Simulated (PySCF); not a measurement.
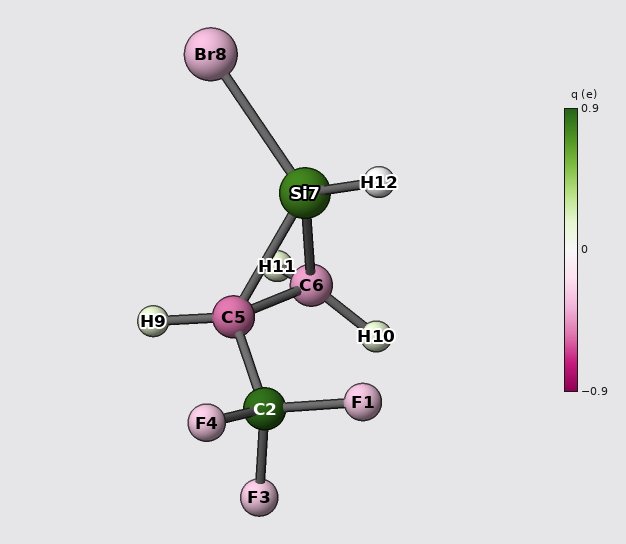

Atoms are coloured by their Mulliken charges. Computed geometry: GFN2-xTB optimisation. No frequency run is at hand to confirm it as a minimum. Properties computed with PBE0/pcSseg-1, gas phase (PySCF 2.14.0).

Give the Mulliken charges atom by atom.

| atom | value (e) |
| --- | --- |
| F1 | −0.29 |
| C2 | 0.85 |
| F3 | −0.27 |
| F4 | −0.27 |
| C5 | −0.54 |
| C6 | −0.43 |
| Si7 | 0.77 |
| Br8 | −0.32 |
| H9 | 0.17 |
| H10 | 0.17 |
| H11 | 0.17 |
| H12 | 0.00 |

Mulliken values depend strongly on the basis set and can even reverse the polarity of a bond. The geometry is semi-empirical. Around Br, Si such bond lengths and angles can be off by a tenth of an ångström or more and by several degrees, and values that hang on the shape move with them.

Timing: the PBE0/pcSseg-1 NMR shielding run behind this (12 atoms in its input) needed 45 s of wall time on one thread of Arm Neoverse N1, with a peak memory of 0.82 GiB. The host was shared with other jobs.
